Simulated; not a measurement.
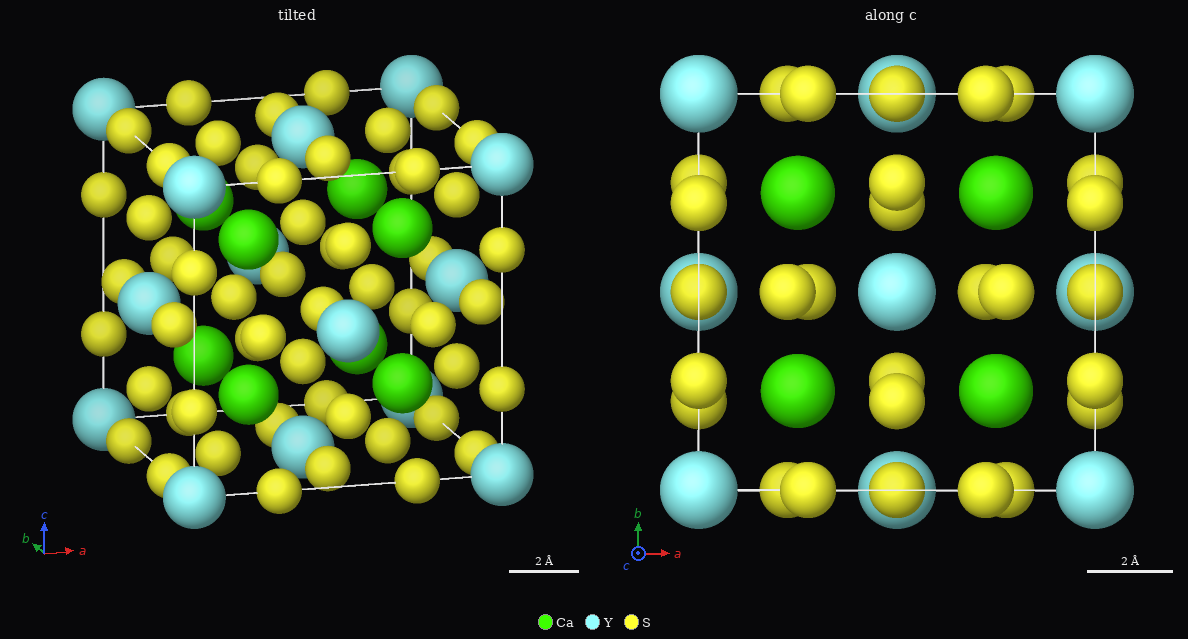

View slightly off an axis and along the c axis, drawn as a spheres-only model. One conventional unit cell is framed, with atoms on its boundary repeated. Cell: a = 9.36 Å, b = 9.36 Å, c = 9.36 Å, α = 90.00°, β = 90.00°, γ = 90.00°.

Its origin is a structure type filled with these elements by a generator (whether the compound takes this form wasn't checked). Earlier steps of the study may have refined or changed the cell and positions. The program was used for an electronic-structure calculation on it.

What is this?

Answer. Composition: Ca$_{2}$YS$_{6}$. The structure has Fm-3m (No. 225) symmetry and a face-centred cubic lattice. With Z = 4, the cell contains 8 Ca, 4 Y, 24 S. Ca is coordinated by twelve S at about 3.3 Å. Y is coordinated by six S in an octahedral arrangement at about 2.6 Å. The coordination shell of S holds four Ca and one Y in a distorted square pyramidal arrangement (about 3.3 Å to Ca, 2.6 Å to Y).

Theory: DFT PBE, scalar-relativistic, plane waves, PAW. Numerical settings: wavefunction cutoff 420 eV, k-points about 0.15 Å⁻¹ apart, Gaussian smearing of 0.1 eV, no spin polarisation.

Is the electronic structure metallic or gapped?

Answer. A metal: bands cross the Fermi level.

What net charge does each kind of atom have (Bader)?

Answer. Ca +1.56 e; Y +1.71 e; S -0.81 e.

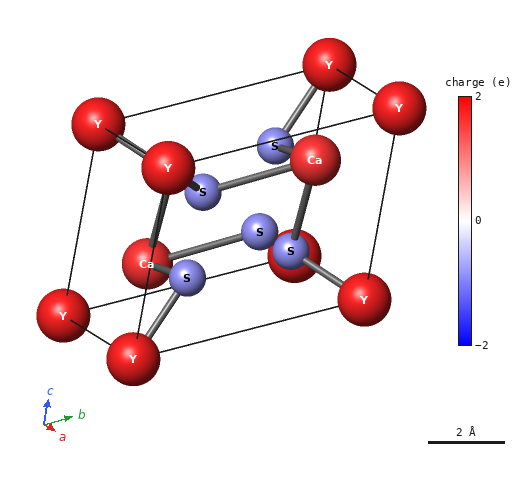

The atoms coloured by those charges. The run's cell of 9 atoms is drawn, so axes and origin can differ from the first picture.

Are forces and stress small enough to call this relaxed?

Answer. Yes. The largest force is 0.01 eV/Å. The pressure is 0.0 GPa, close to zero.

The PBE single point behind this (9 atoms in its input) took 92 s of wall time on one thread of Intel Xeon Platinum 8488C (Sapphire Rapids), with a peak memory of 0.86 GiB. Command: `dft run input.yaml --threads 1 --pin off --max-ram 2048MiB --backend cpu --events-out ev --progress --plain --runs-dir out`. The host was shared, and the program was a development build.
